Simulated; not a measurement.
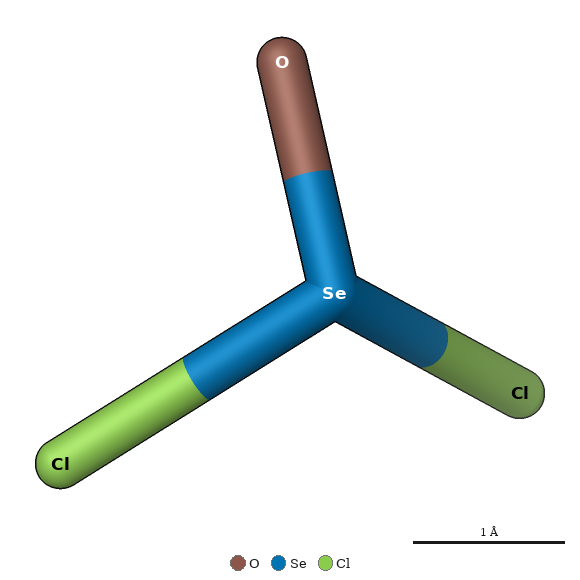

Starting geometry of the run.

The calculation was set up as follows.

```yaml
crystal:
  periodic: [false, false, false]
  atoms:
    - {symbol: O, position_ang: [1.449499, -0.722724, 0.201745]}
    - {symbol: Se, position_ang: [-0.129726, -0.575438, 0.319315]}
    - {symbol: Cl, position_ang: [-0.480759, 1.412887, 1.188699]}
    - {symbol: Cl, position_ang: [-0.839014, -0.114724, -1.709759]}
basis:
  gaussian: {orbitals: def2-SVP}
hamiltonian: {xc: {name: r2SCAN}}
md: {timestep: 2 fs, n_steps: 30, ensemble: nve, temperature: 700, initial_velocities: maxwell_boltzmann, seed: 564}
```

It was started with:

```sh
dft run in.yaml --threads 2 --pin off --events-out ev --progress --plain --max-ram 32768MiB --backend cpu
```

What the program printed (its end):

```
mean field -92420.97645667 eV, -3396.4082395948 hartree, gradient 8.6e-5 eV, S^2 0.000000; 1 other end points of the search recorded, 0 dependent functions left out
the calculation of the forces begins
reference -92420.97646144 eV, -3396.4082397701 hartree; 38, 38 occupied and 44, 44 virtual orbitals, 879 factors
md step    30: t =    60.00 fs  T =   329.5 K  F+E_penalty+E_count = -92420.97645667 eV  E_kin = 0.085170 eV  conserved = -92420.89128706 eV  (31 SCF iters)
Total energy: -92420.97646144 eV, -3396.4082397701 hartree
Atom 0 at     1.514536    -0.812265     0.189983 Å, force    -1.539085     0.194183     0.215841 eV/Å
Atom 1 at    -0.103586    -0.626931     0.333286 Å, force     1.062828     1.119334    -0.518382 eV/Å
Atom 2 at    -0.534766     1.537797     1.227664 Å, force     0.261771    -1.053993    -0.337523 eV/Å
Atom 3 at    -0.872591    -0.084513    -1.774537 Å, force     0.214486    -0.259523     0.640064 eV/Å
Dipole moment:    -0.282279    -0.385604     0.179924 e Å
```

The calculation finished and met its thresholds.

Run time: the run behind this (4 atoms in its input) took 50 s on 2 threads of AMD EPYC 7R13. The host was shared with other jobs. The program was a development build.
